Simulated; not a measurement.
## BaEu3Al16 (Eu on 75 % of the Ba sites, one arrangement): unfolded bands

Wanted: the spectral function A(k,E) of BaEu3Al16 (Eu on 75 % of the Ba sites, one arrangement) along the parent's path. Spin–orbit coupling is left out of the bands unless a step names it.

Method: DFT, PBEsol+U, plane-wave PAW, default files, scalar-relativistic, in the first sound run; inputs show where later runs differ.

The structure was built from a prototype and need not be the compound's stable phase.

## (1) The starting structure

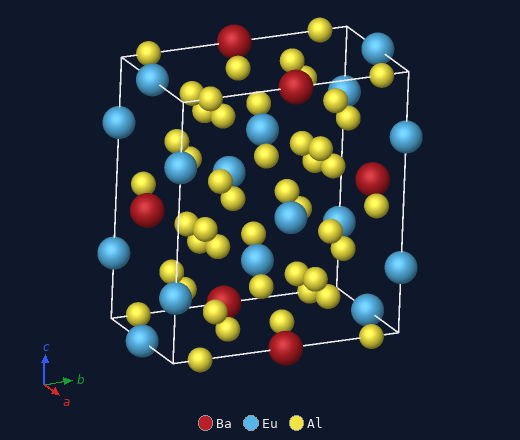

The cell as given, slightly off an axis (barium red, europium blue, aluminium yellow). This picture shows the conventional cell, with its axes. Some periodic images of atoms are drawn too.

## (2) Relaxing the atoms

Atoms near a foreign or missing neighbour move off the ideal sites, so they are relaxed first.

File input.yaml:

```yaml
crystal:
  lattice:
    - [4.3927261519, -4.3927261519, 0.0]
    - [-2.196363076, -6.5890892278, 5.6163558946]
    - [-6.5890892278, -2.196363076, -5.6163558946]
  atoms:
    - { symbol: Ba, position: [0.5, 0.75, 0.75] }
    - { symbol: Eu, position: [0.0, 0.5, 0.5], spin: 7.0 }
    - { symbol: Eu, position: [0.5, 0.25, 0.25], spin: 7.0 }
    - { symbol: Eu, position: [0.0, 0.0, 0.0], spin: 7.0 }
    - { symbol: Al, position: [0.88006012, 0.36993988, 0.13006012] }
    - { symbol: Al, position: [0.38006012, 0.11993988, 0.88006012] }
    - { symbol: Al, position: [0.88006012, 0.86993988, 0.63006012] }
    - { symbol: Al, position: [0.38006012, 0.61993988, 0.38006012] }
    - { symbol: Al, position: [0.11993988, 0.13006012, 0.36993988] }
    - { symbol: Al, position: [0.61993988, 0.88006012, 0.11993988] }
    - { symbol: Al, position: [0.11993988, 0.63006012, 0.86993988] }
    - { symbol: Al, position: [0.61993988, 0.38006012, 0.61993988] }
    - { symbol: Al, position: [0.0, 0.875, 0.375] }
    - { symbol: Al, position: [0.5, 0.625, 0.125] }
    - { symbol: Al, position: [0.0, 0.375, 0.875] }
    - { symbol: Al, position: [0.5, 0.125, 0.625] }
    - { symbol: Al, position: [0.5, 0.875, 0.375] }
    - { symbol: Al, position: [0.0, 0.625, 0.125] }
    - { symbol: Al, position: [0.5, 0.375, 0.875] }
    - { symbol: Al, position: [0.0, 0.125, 0.625] }
magnetization:
  spin_polarized: true
kpoints:
  mp_grid: { grid: [6, 6, 6] }
scf:
  occupations: { method: fermi_dirac, width: 0.05 }
  n_extra_bands: 22
hamiltonian:
  xc: pbesol
  pseudopotentials: { kind: paw }
  hubbard: [{ species: Eu, l: f, u_eff: 6 }]
output:
  forces: true
relax:
  f_tol: 0.04
  max_steps: 40
```

The run is started by

```bash
$ dft run input.yaml --threads 8 --pin off --max-ram 12288MiB --backend cpu --events-out ev --progress --plain --runs-dir out
```

Numbers of over 12 decimals in the logs are rounded to 6 here.

The program printed:

```text
Warning: the band count 77 (scf.n_extra_bands) hosts the net moment |M| = 21.0000 μB (N_el = 109) but caps the reachable moment at 2·n_bands − N_el = 45.0000 μB, below the 85 bands that the automatic rule leaves for it — a moment growing past the seed, or the majority channel's smearing tail, pins there with fewer empty majority states than that count leaves; raise or omit scf.n_extra_bands unless the cap is intended
Ba: projections on atomic orbitals take those of the free atom [Kr 4d10] 5s2 5p6 6s2, of charge +0.00 (hamiltonian.pseudopotentials.projection_atoms); the dataset's partial waves leave at most 9.7e-6 of an orbital's norm unspanned inside its sphere
Eu: projections on atomic orbitals take those of the free atom [Kr 4d10] 4f7 5s2 5p6 5d0 6s2, of charge +0.00 (hamiltonian.pseudopotentials.projection_atoms); the dataset's partial waves leave at most 1.0e-3 of an orbital's norm unspanned inside its sphere
Al: projections on atomic orbitals take those of the free atom [Ne] 3s2 3p1, of charge +0.00 (hamiltonian.pseudopotentials.projection_atoms); the dataset's partial waves leave at most 3.3e-8 of an orbital's norm unspanned inside its sphere
scf.n_extra_bands = 22 over 55 filled bands (N_el = 109.0): the run solves 77 bands
Engine: dft, x86_64-unknown-linux-gnu
Pseudopotentials: kind: paw
Pseudopotential: Ba, paw, valence charge 10, recommended cutoff 420 eV (normal), Ba.paw
Pseudopotential: Eu, paw, valence charge 17, recommended cutoff 420 eV (normal), Eu.paw
Pseudopotential: Al, paw, valence charge 3, recommended cutoff 420 eV (normal), Al.paw
Functional definition: PBEsol
  exchange = pbesol_x
  correlation = pbesol_c
Crystal: 20 atoms, lattice volume = 433.494 Å³
Basis set: ecut = 420 eV, 8433 PW (Γ), exchange–correlation on 90×120×120 points (8 copies of the dense FFT grid, shifted against one another)
Bands: 77, of which v1, the nominal top of the filled ones, is band 55 counted from 1 (54 counted from 0)
Symmetry: 8 space group operations
Space group: Immm (ITA 71), of the structure as read, at distance tolerance 7.6e-5 Å
Magnetic group: BNS 71.533 (UNI 631), of the structure as read, at distance tolerance 7.6e-5 Å
k-points: 46 of 216
Non-local potential: Ba, projectors of the file, l = 0: 3, l = 1: 2, l = 2: 2, l = 3: 2
Non-local potential: Eu, projectors of the file, l = 0: 3, l = 1: 2, l = 2: 2, l = 3: 3
Non-local potential: Al, projectors of the file, l = 0: 2, l = 1: 2, l = 2: 1
PAW form: soft (Blöchl's): semilocal exchange-correlation on the pseudo side does not see the compensation charge
PAW frozen core: Ba, regenerated for the run's functional, and the local potential with it (the file was generated under x = pbe(κ = 0.804, μ = 0.219515), c = pbe(β = 0.066725))
PAW frozen core: Eu, regenerated for the run's functional, and the local potential with it (the file was generated under x = pbe(κ = 0.804, μ = 0.219515), c = pbe(β = 0.066725))
PAW frozen core: Al, regenerated for the run's functional, and the local potential with it (the file was generated under x = pbe(κ = 0.804, μ = 0.219515), c = pbe(β = 0.066725))
PAW one-centre angular grid: Ba, 194 points (default); XC on 64 Gauss nodes
PAW one-centre angular grid: Eu, 590 points (default); XC on 64 Gauss nodes
PAW one-centre angular grid: Al, 110 points (default); XC on 64 Gauss nodes
Initial density: superposition of atomic densities (chi_scale 0.1, normalization cell, long waves kept (reshape's long-wave potential 0.07 eV rms))
Starting moments: Σ|m| = 21 μB on 3 of 20 sites
Initial wavefunctions: pseudopotential atomic-orbital guess
Functional: x = pbesol(κ = 0.804, μ = 0.123457), c = pbesol(β = 0.046)
SCF iter   1: F=—  HF=-40248.074994 eV  |F-HF|=—  |Δ(HF+E_count)|=         —  Δρ=1.64e-1 (↑1.64e-1 ↓1.31e-1)  dr2=1.36e1  dr2_m=8.59e1  M=21.742 μB ∫|m|=22.445 μB  β_m=1.00  ethr=3.10e-3  ⟨swp⟩=17.6  Hψ=52023  notcnv=0  defer=4
preconditioner: auto → Kerker (q_TF=auto, 2.168 Å⁻¹)  [metal: Δε(μ)=0.012 eV  Ē_g=6.938 eV  σ=0.050 eV  W_gap=0.06  n_scr=72 (ndim 8)  ℏωp=16.2 eV  f_vac=0.000  D(μ)=6.01/eV (n_scr^D=28)]
spin=Collinear: Kerker preconditioning applied to the charge; magnetization (m = ρ↑ − ρ↓) channel mixes plain (no charge-response kernel on spin).
SCF iter   2: F=—  HF=-40227.520062 eV  |F-HF|=—  |Δ(HF+E_count)|=    2.06e1  Δρ=2.54e-2 (↑2.54e-2 ↓1.51e-2)  dr2=6.88e0  dr2_m=1.17e0  M=21.236 μB ∫|m|=22.002 μB  β_m=1.00  ethr=3.10e-3  ⟨swp⟩=4.4  Hψ=19672  notcnv=0  defer=465
SCF iter   3: F=—  HF=-40234.933465 eV  |F-HF|=—  |Δ(HF+E_count)|=    7.41e0  Δρ=6.08e-3 (↑6.08e-3 ↓5.33e-3)  dr2=1.87e0  dr2_m=1.28e-2  M=21.124 μB ∫|m|=21.820 μB  β_m=0.30  ethr=3.10e-3  ⟨swp⟩=4.7  Hψ=13707  notcnv=0  defer=465
SCF iter   4: F=—  HF=-40243.444637 eV  |F-HF|=—  |Δ(HF+E_count)|=    8.51e0  Δρ=3.41e-3 (↑2.89e-3 ↓3.41e-3)  dr2=3.23e-2  dr2_m=3.01e-2  M=21.127 μB ∫|m|=21.802 μB  β_m=1.00  ethr=1.72e-3  ⟨swp⟩=4.4  Hψ=16680  notcnv=0  defer=485
SCF iter   5: F=—  HF=-40248.872960 eV  |F-HF|=—  |Δ(HF+E_count)|=    5.43e0  Δρ=2.43e-3 (↑9.44e-4 ↓2.43e-3)  dr2=3.27e-2  dr2_m=3.65e-3  M=21.142 μB ∫|m|=21.799 μB  β_m=1.00  ethr=2.97e-5  ⟨swp⟩=3.5  Hψ=17436  notcnv=0  defer=474
SCF iter   6: F=—  HF=-40250.987606 eV  |F-HF|=—  |Δ(HF+E_count)|=    2.11e0  Δρ=4.68e-3 (↑4.68e-3 ↓7.97e-4)  dr2=6.21e-2  dr2_m=2.91e-2  M=21.107 μB ∫|m|=21.745 μB  β_m=0.30  ethr=2.97e-5  ⟨swp⟩=3.5  Hψ=14753  notcnv=0  defer=475
SCF iter   7: F=—  HF=-40251.914493 eV  |F-HF|=—  |Δ(HF+E_count)|=   9.27e-1  Δρ=1.36e-3 (↑1.36e-3 ↓1.09e-3)  dr2=1.45e-3  dr2_m=5.82e-3  M=21.131 μB ∫|m|=21.769 μB  β_m=1.00  ethr=2.97e-5  ⟨swp⟩=2.3  Hψ=14226  notcnv=0  defer=475
SCF iter   8: F=—  HF=-40252.371926 eV  |F-HF|=—  |Δ(HF+E_count)|=   4.57e-1  Δρ=5.33e-4 (↑4.74e-4 ↓5.33e-4)  dr2=2.83e-3  dr2_m=1.57e-4  M=21.141 μB ∫|m|=21.779 μB  β_m=1.00  ethr=1.33e-6  ⟨swp⟩=3.2  Hψ=15490  notcnv=0  defer=476
SCF iter   9: F=—  HF=-40252.571251 eV  |F-HF|=—  |Δ(HF+E_count)|=   1.99e-1  Δρ=2.68e-4 (↑1.78e-4 ↓2.68e-4)  dr2=8.87e-5  dr2_m=1.79e-4  M=21.136 μB ∫|m|=21.771 μB  β_m=1.00  ethr=1.33e-6  ⟨swp⟩=2.0  Hψ=12667  notcnv=0  defer=475
SCF iter  10: F=—  HF=-40252.664495 eV  |F-HF|=—  |Δ(HF+E_count)|=   9.32e-2  Δρ=1.74e-4 (↑1.05e-4 ↓1.74e-4)  dr2=4.92e-5  dr2_m=6.86e-5  M=21.137 μB ∫|m|=21.771 μB  β_m=0.30  ethr=3.67e-8  ⟨swp⟩=5.4  Hψ=26494  notcnv=0
Mixer restart at iter 10: flushing history
spin-set hold released at iteration 10 (site moments contracting): the magnetisation degrees of freedom join the quasi-Newton model from the next iteration; the mixer history was flushed
[...]
SCF iter   8: F=—  HF=-40252.533558 eV  |F-HF|=—  |Δ(HF+E_count)|=   4.56e-1  Δρ=5.16e-4 (↑3.22e-4 ↓5.16e-4)  dr2=1.78e-3  dr2_m=1.94e-4  M=21.171 μB ∫|m|=21.799 μB  β_m=1.00  ethr=9.37e-7  ⟨swp⟩=3.3  Hψ=15857  notcnv=0  defer=477
SCF iter   9: F=—  HF=-40252.732327 eV  |F-HF|=—  |Δ(HF+E_count)|=   1.99e-1  Δρ=2.62e-4 (↑2.03e-4 ↓2.62e-4)  dr2=4.76e-5  dr2_m=2.03e-4  M=21.168 μB ∫|m|=21.792 μB  β_m=1.00  ethr=9.37e-7  ⟨swp⟩=2.0  Hψ=12570  notcnv=0  defer=477
SCF iter  10: F=—  HF=-40252.825173 eV  |F-HF|=—  |Δ(HF+E_count)|=   9.28e-2  Δρ=1.70e-4 (↑1.19e-4 ↓1.70e-4)  dr2=2.61e-5  dr2_m=7.91e-5  M=21.169 μB ∫|m|=21.792 μB  β_m=0.30  ethr=4.37e-8  ⟨swp⟩=3.1  Hψ=15611  notcnv=0  defer=477
Mixer restart at iter 10: flushing history
spin-set hold released at iteration 10 (site moments contracting): the magnetisation degrees of freedom join the quasi-Newton model from the next iteration; the mixer history was flushed
SCF iter  11: F=—  HF=-40252.868543 eV  |F-HF|=—  |Δ(HF+E_count)|=   4.34e-2  Δρ=2.26e-4 (↑1.34e-4 ↓2.26e-4)  dr2=5.69e-5  dr2_m=1.22e-4  M=21.169 μB ∫|m|=21.790 μB  β_m=0.65  ethr=2.39e-8  ⟨swp⟩=3.0  Hψ=14083  notcnv=0  defer=477
SCF iter  12: F=—  HF=-40252.912451 eV  |F-HF|=—  |Δ(HF+E_count)|=   4.39e-2  Δρ=3.69e-4 (↑3.69e-4 ↓1.18e-4)  dr2=2.30e-4  dr2_m=2.35e-4  M=21.166 μB ∫|m|=21.783 μB  β_m=0.63  ethr=2.39e-8  ⟨swp⟩=3.2  Hψ=17614  notcnv=0  defer=477
SCF iter  13: F=—  HF=-40252.912370 eV  |F-HF|=—  |Δ(HF+E_count)|=   8.08e-5  Δρ=8.10e-5 (↑3.72e-5 ↓8.10e-5)  dr2=1.30e-5  dr2_m=1.25e-5  M=21.168 μB ∫|m|=21.786 μB  β_m=0.66  ethr=2.39e-8  ⟨swp⟩=2.6  Hψ=13121  notcnv=0  defer=477
SCF iter  14: F=—  HF=-40252.912388 eV  |F-HF|=—  |Δ(HF+E_count)|=   1.85e-5  Δρ=4.40e-5 (↑4.40e-5 ↓2.64e-5)  dr2=1.27e-6  dr2_m=4.88e-6  M=21.168 μB ∫|m|=21.786 μB  β_m=0.83  ethr=1.20e-8  ⟨swp⟩=2.0  Hψ=10921  notcnv=0  defer=477
SCF iter  15: F=—  HF=-40252.912391 eV  |F-HF|=—  |Δ(HF+E_count)|=   2.64e-6  Δρ=1.27e-5 (↑1.27e-5 ↓8.23e-6)  dr2=1.04e-7  dr2_m=4.33e-7  M=21.168 μB ∫|m|=21.786 μB  β_m=0.80  ethr=1.17e-9  ⟨swp⟩=2.1  Hψ=11776  notcnv=0  defer=477
SCF iter  16: F=-40252.912391 eV  HF=-40252.912391 eV  |F-HF|=2.93e-9  |Δ(HF+E_count)|=   2.59e-7  Δρ=2.04e-6 (↑2.04e-6 ↓1.43e-6)  dr2=3.55e-9  dr2_m=1.17e-8  M=21.168 μB ∫|m|=21.786 μB  ethr=9.17e-11  ⟨swp⟩=3.0  Hψ=15876  notcnv=0
SCF 1 converged in 16 iterations: F = -40252.912391 eV  dr2 = 3.55e-9
WARN: a single-point calculation of the run's input, under the relaxation's own `scf.mixing.negative_modes` where the relaxation goes by `scf.lower_state_search: light` itself or types `scf.max_iter`, was made at the relaxed geometry, from the atoms, in 16 SCF iterations in all. It converged +0.0 meV from the relaxation's final energy, with moments (0.00, 6.93, 6.93, 6.93, -0.01, -0.01, -0.01, -0.01, -0.01, -0.01, -0 [...]
SCF converged after 4 iterations
Magnetization: 21.1678 μB (65.0839 up, 43.9161 down)
Absolute magnetization: 21.7881 μB (∫|ρ↑−ρ↓|, with the PAW one-centre terms)
Spin contamination: 0.1398 ħ² per cell (⟨S²⟩ above its minimum at these occupations)
Per-site moments (μB) at R_I (Å): [(8.712033244009126e-5, 1.389108), (6.933589, 1.382927), (6.929878, 1.375923), (6.933589, 1.382927), (-0.010773, 1.060380), (-0.00819616, 1.065989), (-0.00760512, 1.073218), (-0.00819616, 1.065989), (-0.010773, 1.060380), (-0.00819616, 1.065989), (-0.00760512, 1.073218), (-0.00819616, 1.065989), (-0.011925, 1.092508), (-0.011925, 1.092508), (-0.011925, 1.092508), (-0.011925, 1.092508), (-0.011925, 1.092508), (-0.011925, 1.092508), (-0.011925, 1.092508), (-0.011925, 1.092508)]
Free energy (F): -40252.912391 eV
Harris-Foulkes:  -40252.912391 eV  (|F-HF|=2.20e-9)
Internal energy: -40252.866139 eV  (E = F + TS)
E sigma→0 (E₀):  -40252.889265 eV
Entropy (-TS):   -0.046252 eV (-2.313 meV/atom)
Fermi energy:    8.093479 eV
--- Per-component energies (eV) ---
  E_band       = -75.845842
  E_kinetic    = 1578.190701
  E_local      = -7961.722047  (includes V_loc(G=0)·N_el)
  E_nonlocal   = 1671.624896
  E_hartree    = 3338.181258
  E_xc         = -1316.661623
  E_vxc        = -1198.443800  (∫ρ·V_xc dr)
  E_hubbard    = 0.501515  (on-site DFT+U / exact-exchange correction)
  E_vhub       = -61.657720  (the Hubbard potential's part of the band-sum identity)
  E_paw        = -31288.737737  (= ΣΔE_a)
  E_vpaw       = -780.199626  (= ΣTr[D̂ρ^β])
  E_aug_tail   = -0.000043  (compensation charges beyond the density's cutoff)
  E_ewald      = -6276.461210
  E_core_change = 2.218151  (= ΣΔE_core)
  E_smearing   = -0.046252  (= −TS)
  E_closure    = -0.000000  (closes the sum)
  Σ components = -40252.912391   (vs F -40252.912391, Δ=0.00e0)
--- Forces (eV/Å), atoms counted from 1 ---
  atom   1  Ba     0.00000000     0.00000000    -0.00000000
  atom   2  Eu    -0.00218523    -0.00218523    -0.00000000
  atom   3  Eu    -0.00000000     0.00000000     0.00000000
  atom   4  Eu     0.00218523     0.00218523     0.00000000
  atom   5  Al    -0.00000000     0.00000000     0.02135579
  atom   6  Al    -0.00161635    -0.00161635     0.00884249
  atom   7  Al    -0.00000000     0.00000000     0.00643104
  atom   8  Al     0.00161635     0.00161635     0.00884249
  atom   9  Al     0.00000000    -0.00000000    -0.02135579
  atom  10  Al    -0.00161635    -0.00161635    -0.00884249
  atom  11  Al     0.00000000    -0.00000000    -0.00643104
  atom  12  Al     0.00161635     0.00161635    -0.00884249
  atom  13  Al     0.00346181     0.00008653    -0.00118107
  atom  14  Al    -0.00008653    -0.00346181     0.00118107
  atom  15  Al     0.00008653     0.00346181     0.00118107
  atom  16  Al    -0.00346181    -0.00008653    -0.00118107
  atom  17  Al     0.00008653     0.00346181    -0.00118107
  atom  18  Al    -0.00346181    -0.00008653     0.00118107
  atom  19  Al     0.00346181     0.00008653     0.00118107
  atom  20  Al    -0.00008653    -0.00346181    -0.00118107
  max |Σ_I F_I| component: 3.90e-18 eV/Å
--- Band table (eV; the first three rows and the last of 92) ---
  k-point 0 ↑: bands = [... 51 lower, 5.8564, 5.8597, 5.8639, 5.8906, 5.9945, 6.0410, 6.8779, 6.8811, ... 18 higher]
  k-point 1 ↑: bands = [... 51 lower, 5.8710, 5.8865, 5.8923, 5.9114, 5.9654, 6.0409, 6.2353, 6.6278, ... 18 higher]
  k-point 2 ↑: bands = [... 51 lower, 5.8689, 5.8966, 5.9193, 5.9240, 5.9702, 6.0034, 6.0552, 6.3316, ... 18 higher]
  k-point 45 ↓: bands = [... 51 lower, 9.4912, 9.6553, 9.6748, 9.6982, 9.7304, 10.5350, 10.6297, 10.6802, ... 18 higher]
--- Relaxed structure (4 steps of the walk, 4 accepted, 0 SCFs on fresh bases) ---
  F+E_penalty+E_count = -40252.91239121 eV   max|allowed force component| = 2.136e-2 eV/Å
  atoms:
    - { symbol: Ba, position: [0.5, 0.750000, 0.750000] }
    - { symbol: Eu, position: [1.600762367611267e-19, 0.499216, 0.499216] }
    - { symbol: Eu, position: [0.5, 0.250000, 0.250000] }
    - { symbol: Eu, position: [1.217675782529423e-19, 0.000784304, 0.000784304] }
    - { symbol: Al, position: [0.885574, 0.364426, 0.135574] }
    - { symbol: Al, position: [0.384969, 0.117525, 0.887463] }
    - { symbol: Al, position: [0.884189, 0.865811, 0.634189] }
    - { symbol: Al, position: [0.384969, 0.612537, 0.382475] }
    - { symbol: Al, position: [0.114426, 0.135574, 0.364426] }
    - { symbol: Al, position: [0.615031, 0.887463, 0.117525] }
    - { symbol: Al, position: [0.115811, 0.634189, 0.865811] }
    - { symbol: Al, position: [0.615031, 0.382475, 0.612537] }
    - { symbol: Al, position: [0.000316496, 0.874718, 0.374410] }
    - { symbol: Al, position: [0.500624, 0.625282, 0.125590] }
    - { symbol: Al, position: [-0.000316496, 0.374410, 0.874718] }
    - { symbol: Al, position: [0.499376, 0.125590, 0.625282] }
    - { symbol: Al, position: [0.499376, 0.874718, 0.374410] }
    - { symbol: Al, position: [-0.000316496, 0.625282, 0.125590] }
    - { symbol: Al, position: [0.500624, 0.374410, 0.874718] }
    - { symbol: Al, position: [0.000316496, 0.125590, 0.625282] }
```

The job ended after 3.1 min (8 threads of AMD EPYC 7B13 (Zen 3), shared host; peak memory 4.4 GiB).

Relaxation path:

```
step  energy less that of the first step (eV)  largest force component (eV/Å)
   1                                   0.0000                          0.7595
   2                                  -0.1475                          0.2571
   3                                  -0.1607                          0.0219
   4                                  -0.1607                          0.0214
   4                                  -0.1607                          0.0214
```

The run keeps the 8 symmetry operations that it works with, so distortions that break them were not tested.

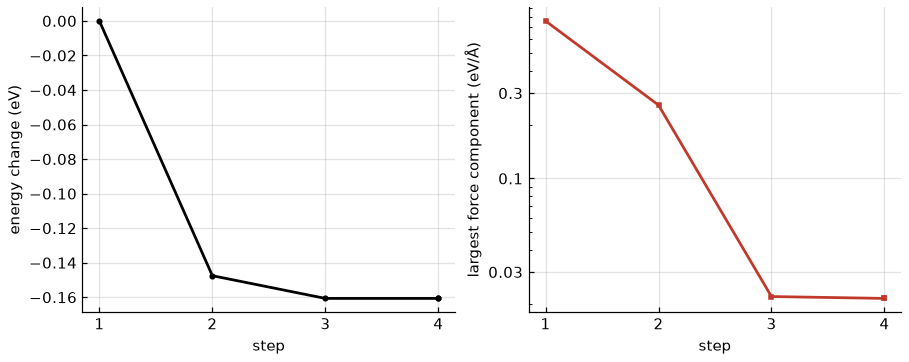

Energy and largest force along the relaxation.

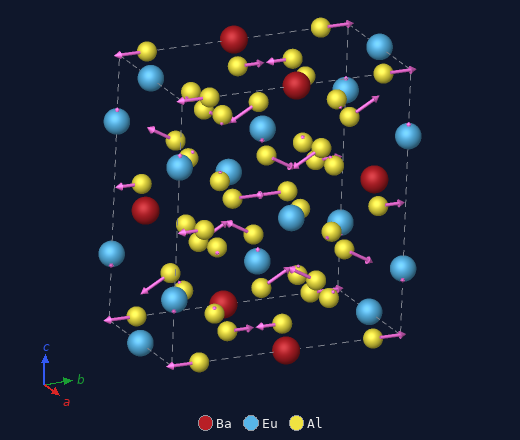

Displacements in the relaxation, exaggerated; the longest in the cell stands for 0.06 Å. Some periodic images of atoms are drawn too.

The atoms that moved most (Å):

```
atom      dx      dy      dz  length
Al10  -0.022  -0.022   0.055   0.063
 Al6  -0.022  -0.022  -0.055   0.063
Al12   0.022   0.022   0.055   0.063
 Al8   0.022   0.022  -0.055   0.063
 Al9   0.000   0.000   0.062   0.062
 Al5   0.000   0.000  -0.062   0.062
Al11   0.000   0.000   0.046   0.046
 Al7   0.000   0.000  -0.046   0.046
```

The relaxed structure:

```cif
data_structure
_symmetry_space_group_name_H-M 'P 1'
_symmetry_Int_Tables_number 1
_cell_length_a 6.2123
_cell_length_b 8.9322
_cell_length_c 8.9322
_cell_angle_alpha 91.867
_cell_angle_beta 110.350
_cell_angle_gamma 69.650
_cell_volume 433.49
loop_
_atom_site_label
_atom_site_type_symbol
_atom_site_fract_x
_atom_site_fract_y
_atom_site_fract_z
_atom_site_occupancy
Ba1 Ba 0.50000 0.75000 0.75000 1
Eu2 Eu 0.00000 0.49922 0.49922 1
Eu3 Eu 0.50000 0.25000 0.25000 1
Eu4 Eu 0.00000 0.00078 0.00078 1
Al5 Al 0.88557 0.36443 0.13557 1
Al6 Al 0.38497 0.11752 0.88746 1
Al7 Al 0.88419 0.86581 0.63419 1
Al8 Al 0.38497 0.61254 0.38248 1
Al9 Al 0.11443 0.13557 0.36443 1
Al10 Al 0.61503 0.88746 0.11752 1
Al11 Al 0.11581 0.63419 0.86581 1
Al12 Al 0.61503 0.38248 0.61254 1
Al13 Al 0.00032 0.87472 0.37441 1
Al14 Al 0.50062 0.62528 0.12559 1
Al15 Al 0.99968 0.37441 0.87472 1
Al16 Al 0.49938 0.12559 0.62528 1
Al17 Al 0.49938 0.87472 0.37441 1
Al18 Al 0.99968 0.62528 0.12559 1
Al19 Al 0.50062 0.37441 0.87472 1
Al20 Al 0.00032 0.12559 0.62528 1
```

Numbers from this step:

```
free energy             : -40252.9124 eV
energy at zero smearing : -40252.8893 eV
smearing term TS        : 0.04625 eV
Fermi energy            : 8.093 eV
magnetization           : 21.17 μB
absolute magnetization  : 21.79 μB
symmetry operations     : 8
```

The relaxation ends 8.0 meV an atom lower, with a largest force component of 0.021 eV/Å.

(Continued in part 2 of 3.)

[Logs are printed without paths, hosts, clocks, repeated set-up lines and the standing remarks that a program may print on its own settings, such as how far it seeks lower states.]

[Hosts, paths, dates, database ids (printed as entryN), source tags and the programs' standing remarks are cut or masked in the printed files.]

[Maps of the electrostatic potential energy from the program leave out the sawtooth potential of an applied field or a dipole correction, so their vacuum need not be flat; work functions include it.]
